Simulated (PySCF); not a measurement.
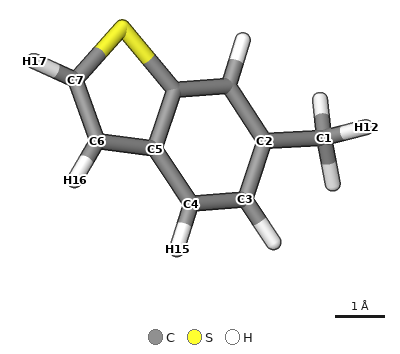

This is the input geometry for a relaxation of C$_{9}$H$_{8}$S. A stick model, seen from a free direction.

The start comes from GFN2-xTB.

Method: PBE0-D3(BJ)/def2-SVP geometry optimisation, gas phase (PySCF).

```xyz
18

C    -2.9254   -0.4531   -0.3154
C    -1.4707   -0.1382   -0.1410
C    -1.0720    1.1129    0.3444
C     0.2544    1.4256    0.5336
C     1.2342    0.4772    0.2376
C     2.6544    0.5689    0.3474
C     3.2795   -0.5624   -0.0357
S     2.1950   -1.8114   -0.5549
C     0.8261   -0.7792   -0.2477
C    -0.5105   -1.0897   -0.4379
H    -3.0719   -1.1718   -1.1183
H    -3.3249   -0.8866    0.6023
H    -3.4943    0.4468   -0.5370
H    -1.8301    1.8482    0.5724
H     0.5457    2.3966    0.9060
H     3.1648    1.4482    0.6986
H     4.3329   -0.7646   -0.0529
H    -0.7958   -2.0610   -0.8132
```

What does the optimiser find from here?

The energy falls by 5.13 kJ/mol in 4 geometry steps. Largest force component: 0.66 eV/Å at the start, 0.017 eV/Å at the end. The largest move after the best rigid fit is that of H11, 0.056 Å. Largest moves by element: H 0.056 Å, C 0.026 Å, S 0.016 Å. Among the contacts that change: C7–H17 1.073 → 1.089 Å, C10–H18 1.080 → 1.093 Å, C9–C10 1.385 → 1.398 Å, C6–C7 1.348 → 1.360 Å.

History of the run:

```json
{"step": "0", "E − E(0), kJ/mol": "0.00", "largest force component, eV/Å": "0.6555"}
{"step": "1", "E − E(0), kJ/mol": "-5.06", "largest force component, eV/Å": "0.0988"}
{"step": "2", "E − E(0), kJ/mol": "-5.10", "largest force component, eV/Å": "0.0328"}
{"step": "3", "E − E(0), kJ/mol": "-5.11", "largest force component, eV/Å": "0.0733"}
{"step": "4", "E − E(0), kJ/mol": "-5.13", "largest force component, eV/Å": "0.0170"}
```

The structure at the end:

```xyz
18

C    -2.9423   -0.4599   -0.3122
C    -1.4838   -0.1413   -0.1468
C    -1.0780    1.1187    0.3449
C     0.2562    1.4320    0.5397
C     1.2475    0.4809    0.2420
C     2.6772    0.5697    0.3545
C     3.3030   -0.5721   -0.0390
S     2.2052   -1.8064   -0.5656
C     0.8370   -0.7793   -0.2539
C    -0.5114   -1.0908   -0.4491
H    -3.1061   -1.2109   -1.0982
H    -3.3668   -0.8642    0.6222
H    -3.5231    0.4374   -0.5709
H    -1.8431    1.8647    0.5752
H     0.5432    2.4156    0.9191
H     3.2049    1.4531    0.7159
H     4.3740   -0.7709   -0.0526
H    -0.8024   -2.0700   -0.8370
```

After the run, drawn alike:

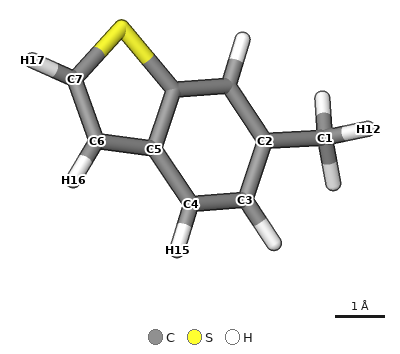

The PBE0-D3(BJ)/def2-SVP geometry optimisation behind this (18 atoms in its input) needed 89 s (wall time) on one thread (processor not recorded).
